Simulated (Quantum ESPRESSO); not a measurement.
**Collinear magnetic orders of two Mn on Si sites of Si, 3.84 Å apart with Quantum ESPRESSO**

Wanted: the moments of two Mn on Si sites of Si, 3.84 Å apart and the energy of each order that was tried.

Calculated with Quantum ESPRESSO 7.5; PBE; plane waves with GBRV 1.5 PBE potentials, no spin-orbit coupling.

## (1) The starting structure

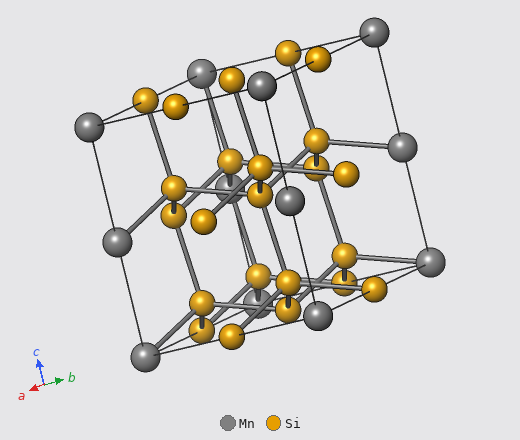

The cell as given, slightly off an axis (manganese grey, silicon orange). Bonds to atoms that aren't drawn are left out. Some periodic images of atoms are drawn too.

The cell holds 16 atoms: 2 Mn and 14 Si. Its edges and angles: a = 7.681 Å, b = 7.681 Å, c = 7.681 Å, α = 60.0°, β = 60.0°, γ = 60.0°. It derives from Si.

The lattice constants of the host were typed from memory of published values.

## (2) Run 1, typed as ferro ++

The signs are those of the starting moments on the seeded atoms, the atoms that are given a moment.

The input, pw.in:

```
&CONTROL
  calculation = 'scf'
  prefix = 'pwscf'
  outdir = './tmp'
  pseudo_dir = './pseudo'
  disk_io = 'nowf'
/
&SYSTEM
  ibrav = 0
  celldm(1) = 8
  nat = 16
  ntyp = 2
  ecutwfc = 40
  ecutrho = 280
  nbnd = 65
  occupations = 'smearing'
  smearing = 'fd'
  degauss = 0.00367493
  nspin = 2
  starting_magnetization(1) = 0.3333
  starting_magnetization(2) = 0
/
&ELECTRONS
  conv_thr = 3.2d-08
  electron_maxstep = 150
  mixing_beta = 0.3
/
ATOMIC_SPECIES
Mn     54.9380 mn_pbe_v1.5.uspp.F.UPF
Si     28.0850 si_pbe_v1.uspp.F.UPF
CELL_PARAMETERS alat
   0.0000000000000    1.2828878228553    1.2828878228553
   1.2828878228553    0.0000000000000    1.2828878228553
   1.2828878228553    1.2828878228553    0.0000000000000
ATOMIC_POSITIONS crystal
Mn      0.0000000000    0.0000000000    0.0000000000
Si      0.1250000000    0.1250000000    0.1250000000
Mn      0.0000000000    0.0000000000    0.5000000000
Si      0.1250000000    0.1250000000    0.6250000000
Si      0.0000000000    0.5000000000    0.0000000000
Si      0.1250000000    0.6250000000    0.1250000000
Si      0.0000000000    0.5000000000    0.5000000000
Si      0.1250000000    0.6250000000    0.6250000000
Si      0.5000000000    0.0000000000    0.0000000000
Si      0.6250000000    0.1250000000    0.1250000000
Si      0.5000000000    0.0000000000    0.5000000000
Si      0.6250000000    0.1250000000    0.6250000000
Si      0.5000000000    0.5000000000    0.0000000000
Si      0.6250000000    0.6250000000    0.1250000000
Si      0.5000000000    0.5000000000    0.5000000000
Si      0.6250000000    0.6250000000    0.6250000000
K_POINTS automatic
4 4 4 0 0 0
```

On the command line:

```
OMP_NUM_THREADS=1 mpirun -n 4 pw.x -nk 4 -in pw.in > pw.out
```

The program printed:

```text
Program PWSCF v.7.5 starts

     Found identity + ( -0.0000  0.0000 -0.5000) symmetry
     This is a supercell, fractional translations are disabled
     Message from routine setup:
     using ibrav=0 with symmetry is DISCOURAGED, use correct ibrav instead

     K-points division:     npool     =       4
     Subspace diagonalization in iterative solution of the eigenvalue problem:

     G-vector sticks info
     --------------------
     sticks:   dense  smooth     PW     G-vecs:    dense   smooth      PW
     Sum        4069    2335    649               171471    74129   10849

     Using Slab Decomposition

     bravais-lattice index     =            0
     lattice parameter (alat)  =       8.0000  a.u.
     unit-cell volume          =    2162.0514 (a.u.)^3
     number of atoms/cell      =           16
     number of atomic types    =            2
     number of electrons       =        86.00
     number of Kohn-Sham states=           65
     kinetic-energy cutoff     =      40.0000  Ry
     charge density cutoff     =     280.0000  Ry
     scf convergence threshold =      3.2E-08
     mixing beta               =       0.3000
     number of iterations used =            8  plain     mixing
     Exchange-correlation= SLA  PW   PBE  PBE
                           (   1   4   3   4   0   0   0)

     celldm(1)=   8.000000  celldm(2)=   0.000000  celldm(3)=   0.000000
     celldm(4)=   0.000000  celldm(5)=   0.000000  celldm(6)=   0.000000

     crystal axes: (cart. coord. in units of alat)
               a(1) = (   0.000000   1.282888   1.282888 )
               a(2) = (   1.282888   0.000000   1.282888 )
               a(3) = (   1.282888   1.282888   0.000000 )

     reciprocal axes: (cart. coord. in units 2 pi/alat)
               b(1) = ( -0.389746  0.389746  0.389746 )
               b(2) = (  0.389746 -0.389746  0.389746 )
               b(3) = (  0.389746  0.389746 -0.389746 )

     PseudoPot. # 1 for Mn read from file:
     mn_pbe_v1.5.uspp.F.UPF
     Pseudo is Ultrasoft + core correction, Zval = 15.0
     Generated by new atomic code, or converted to UPF format
     Using radial grid of  859 points,  6 beta functions with:
                l(1) =   0
                l(2) =   0
                l(3) =   1
                l(4) =   1
                l(5) =   2
                l(6) =   2
     Q(r) pseudized with  8 coefficients,  rinner =    0.950   0.950   0.950
                                                       0.950   0.950

     PseudoPot. # 2 for Si read from file:
     si_pbe_v1.uspp.F.UPF
     Pseudo is Ultrasoft + core correction, Zval =  4.0
     Generated by new atomic code, or converted to UPF format
     Using radial grid of  899 points,  6 beta functions with:
                l(1) =   0
                l(2) =   0
                l(3) =   1
                l(4) =   1
                l(5) =   2
                l(6) =   2
     Q(r) pseudized with  8 coefficients,  rinner =    0.900   0.900   0.900
                                                       0.900   0.900

     atomic species   valence    mass     pseudopotential
     Mn               15.00    54.93800     Mn( 1.00)
     Si                4.00    28.08500     Si( 1.00)

     Starting magnetic structure
     atomic species   magnetization
     Mn              0.333
     Si              0.000

      4 Sym. Ops. (no inversion) found

   Cartesian axes

     site n.     atom                  positions (alat units)
         1        Mn     tau(   1) = (   0.0000000   0.0000000   0.0000000  )
         2        Si     tau(   2) = (   0.3207220   0.3207220   0.3207220  )
         3        Mn     tau(   3) = (   0.6414439   0.6414439   0.0000000  )
         4        Si     tau(   4) = (   0.9621659   0.9621659   0.3207220  )
         5        Si     tau(   5) = (   0.6414439   0.0000000   0.6414439  )
         6        Si     tau(   6) = (   0.9621659   0.3207220   0.9621659  )
         7        Si     tau(   7) = (   1.2828878   0.6414439   0.6414439  )
         8        Si     tau(   8) = (   1.6036098   0.9621659   0.9621659  )
         9        Si     tau(   9) = (   0.0000000   0.6414439   0.6414439  )
        10        Si     tau(  10) = (   0.3207220   0.9621659   0.9621659  )
        11        Si     tau(  11) = (   0.6414439   1.2828878   0.6414439  )
        12        Si     tau(  12) = (   0.9621659   1.6036098   0.9621659  )
        13        Si     tau(  13) = (   0.6414439   0.6414439   1.2828878  )
        14        Si     tau(  14) = (   0.9621659   0.9621659   1.6036098  )
        15        Si     tau(  15) = (   1.2828878   1.2828878   1.2828878  )
        16        Si     tau(  16) = (   1.6036098   1.6036098   1.6036098  )

     number of k points=    18  Fermi-Dirac smearing, width (Ry)=  0.0037
                       cart. coord. in units 2pi/alat
        k(    1) = (   0.0000000   0.0000000   0.0000000), wk =   0.0156250
        k(    2) = (   0.0974364   0.0974364  -0.0974364), wk =   0.0625000
        k(    3) = (  -0.1948728  -0.1948728   0.1948728), wk =   0.0312500
        k(    4) = (   0.1948728   0.0000000   0.0000000), wk =   0.0625000
        k(    5) = (  -0.0974364  -0.2923093   0.2923093), wk =   0.1250000
        [... 13 further k-points ...]

     Dense  grid:   171471 G-vectors     FFT dimensions: (  80,  80,  80)

     Smooth grid:    74129 G-vectors     FFT dimensions: (  60,  60,  60)

     Check: negative core charge=   -0.000010
     Generating pointlists ...
     new r_m :   0.2291 (alat units)  1.8332 (a.u.) for type    1
     new r_m :   0.2291 (alat units)  1.8332 (a.u.) for type    2

     Initial potential from superposition of free atoms

     starting charge      84.9904, renormalised to      86.0000
     Starting wfcs are   82 randomized atomic wfcs

     Self-consistent Calculation

     iteration #  1     ecut=    40.00 Ry     beta= 0.30
     Davidson diagonalization with overlap
     ethr =  1.00E-02,  avg # of iterations =  3.8

     Threshold (ethr) on eigenvalues was too large:
     Diagonalizing with lowered threshold

     Davidson diagonalization with overlap
     ethr =  9.80E-04,  avg # of iterations =  1.3

     total energy              =    -556.31361834 Ry
     estimated scf accuracy    <       0.91430952 Ry

     total magnetization       =     6.24 Bohr mag/cell
     absolute magnetization    =     8.10 Bohr mag/cell

     iteration #  2     ecut=    40.00 Ry     beta= 0.30
     Davidson diagonalization with overlap
     ethr =  1.06E-03,  avg # of iterations =  2.0

     total energy              =    -556.33514804 Ry
     estimated scf accuracy    <       0.83358330 Ry

     total magnetization       =     5.94 Bohr mag/cell
     absolute magnetization    =     7.44 Bohr mag/cell

     iteration #  3     ecut=    40.00 Ry     beta= 0.30
     Davidson diagonalization with overlap
     ethr =  9.69E-04,  avg # of iterations =  1.3

     total energy              =    -556.44566707 Ry
     estimated scf accuracy    <       0.26641089 Ry

     total magnetization       =     6.02 Bohr mag/cell
     absolute magnetization    =     8.00 Bohr mag/cell

     [... further iterations left out ...]

     iteration # 11     ecut=    40.00 Ry     beta= 0.30
     Davidson diagonalization with overlap
     ethr =  7.20E-08,  avg # of iterations =  1.6

     total energy              =    -556.47947808 Ry
     estimated scf accuracy    <       0.00000244 Ry

     total magnetization       =     5.82 Bohr mag/cell
     absolute magnetization    =     7.34 Bohr mag/cell

     iteration # 12     ecut=    40.00 Ry     beta= 0.30
     Davidson diagonalization with overlap
     ethr =  2.84E-09,  avg # of iterations =  4.0

     total energy              =    -556.47948047 Ry
     estimated scf accuracy    <       0.00000055 Ry

     total magnetization       =     5.82 Bohr mag/cell
     absolute magnetization    =     7.33 Bohr mag/cell

     iteration # 13     ecut=    40.00 Ry     beta= 0.30
     Davidson diagonalization with overlap
     ethr =  6.41E-10,  avg # of iterations =  3.5

     total energy              =    -556.47948160 Ry
     estimated scf accuracy    <       0.00000015 Ry

     total magnetization       =     5.81 Bohr mag/cell
     absolute magnetization    =     7.33 Bohr mag/cell

     iteration # 14     ecut=    40.00 Ry     beta= 0.30
     Davidson diagonalization with overlap
     ethr =  1.78E-10,  avg # of iterations =  2.0

     Magnetic moment per site  (integrated on atomic sphere of radius R)
     atom   1 (R=0.229)  charge= 12.9910  magn=  2.8257
     atom   2 (R=0.229)  charge=  1.8378  magn= -0.1070
     atom   3 (R=0.229)  charge= 12.9910  magn=  2.8257
     atom   4 (R=0.229)  charge=  1.8378  magn= -0.1070
     atom   5 (R=0.229)  charge=  1.8136  magn=  0.0210
     atom   6 (R=0.229)  charge=  1.8298  magn= -0.0643
     atom   7 (R=0.229)  charge=  1.8136  magn=  0.0210
     atom   8 (R=0.229)  charge=  1.8298  magn= -0.0643
     atom   9 (R=0.229)  charge=  1.8136  magn=  0.0210
     atom  10 (R=0.229)  charge=  1.8298  magn= -0.0643
     atom  11 (R=0.229)  charge=  1.8136  magn=  0.0210
     atom  12 (R=0.229)  charge=  1.8298  magn= -0.0643
     atom  13 (R=0.229)  charge=  1.8176  magn=  0.0068
     atom  14 (R=0.229)  charge=  1.8233  magn= -0.0037
     atom  15 (R=0.229)  charge=  1.8176  magn=  0.0068
     atom  16 (R=0.229)  charge=  1.8233  magn= -0.0037

     End of self-consistent calculation

     [... lines left out ...]
     the Fermi energy is     6.4873 ev

!    total energy              =    -556.47948191 Ry
     estimated scf accuracy    <       0.00000002 Ry
     smearing contrib. (-TS)   =      -0.00234550 Ry
     internal energy E=F+TS    =    -556.47713641 Ry

     The total energy is F=E-TS. E is the sum of the following terms:
     one-electron contribution =    -372.38869826 Ry
     hartree contribution      =     216.92417132 Ry
     xc contribution           =    -113.34617063 Ry
     ewald contribution        =    -287.66643883 Ry

     total magnetization       =     5.81 Bohr mag/cell
     absolute magnetization    =     7.32 Bohr mag/cell

     convergence has been achieved in  14 iterations

=------------------------------------------------------------------------------=
   JOB DONE.
=------------------------------------------------------------------------------=
```

Wall time 4.4 min (4 MPI ranks of Intel Xeon Platinum 8488C (Sapphire Rapids), shared host); peak memory 1.7 GiB; 18 min of CPU time.

Spin moment in the atom's sphere by atom:

| atom | spin moment in the atom's sphere (μB) |
| --- | --- |
| Mn1 | 2.83 |
| Si2 | -0.11 |
| Mn3 | 2.83 |
| Si4 | -0.11 |
| Si5 | 0.02 |
| Si6 | -0.06 |
| Si7 | 0.02 |
| Si8 | -0.06 |
| Si9 | 0.02 |
| Si10 | -0.06 |
| Si11 | 0.02 |
| Si12 | -0.06 |
| Si13 | 0.01 |
| Si14 | 0.00 |
| Si15 | 0.01 |
| Si16 | 0.00 |

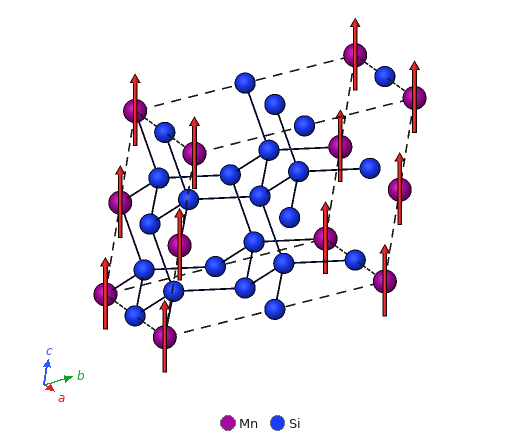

Spin moment in the atom's sphere as arrows, the longest 2.83 μB. Up and down stand for the sign. Arrows give size and sign along the axis of quantisation, drawn up and down the page. Bonds to atoms that aren't drawn are left out. Some periodic images of atoms are drawn too.

Numbers from this step:

- smearing term TS: 0.03191 eV
- net moment: 5.815 μB
- integrated |m|: 7.325 μB
- final state: ferromagnetic

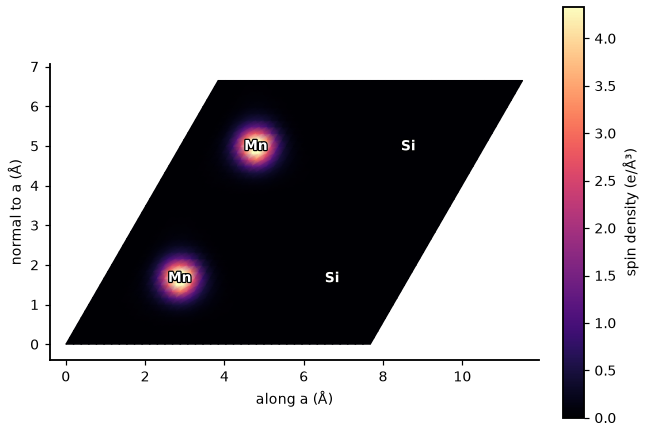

Spin density in the ac plane at fractional y = 0.000, with atoms of Mn and Si within 0.2 Å of it. The map starts off the cell's origin, so that atoms lie inside it.

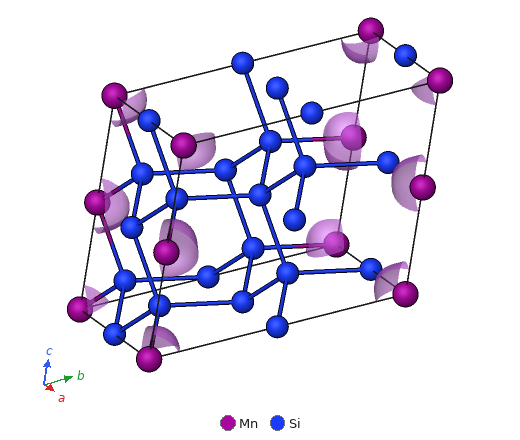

Surface of spin density = 0.18 e/Å³, which holds about 70 % of the integral of its size. Bonds to atoms that aren't drawn are left out.

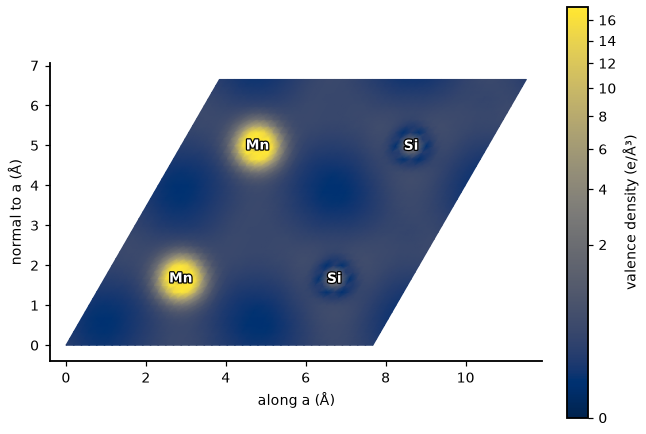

Valence density in the ac plane at fractional y = 0.000, with atoms of Mn and Si within 0.2 Å of it. It is the smooth field of the valence electrons, not physical close to the nuclei. The map starts off the cell's origin, so that atoms lie inside it. The colour scale is stretched toward low values.

[end of part 1 of 2]

[Logs and program files are shortened in this print: banners, set-up blocks, solver, clock and traceback lines can be left out without a mark of their own.]

[Logs are printed without paths, hosts, clocks, repeated set-up lines and the standing remarks that a program may print on its own settings, such as how far it seeks lower states.]

[Hosts, paths, dates, database ids (printed as entryN), source tags and the programs' standing remarks are cut or masked in the printed files.]

[Where a cell is said to come from a database of computed structures, the database is the Materials Project.]
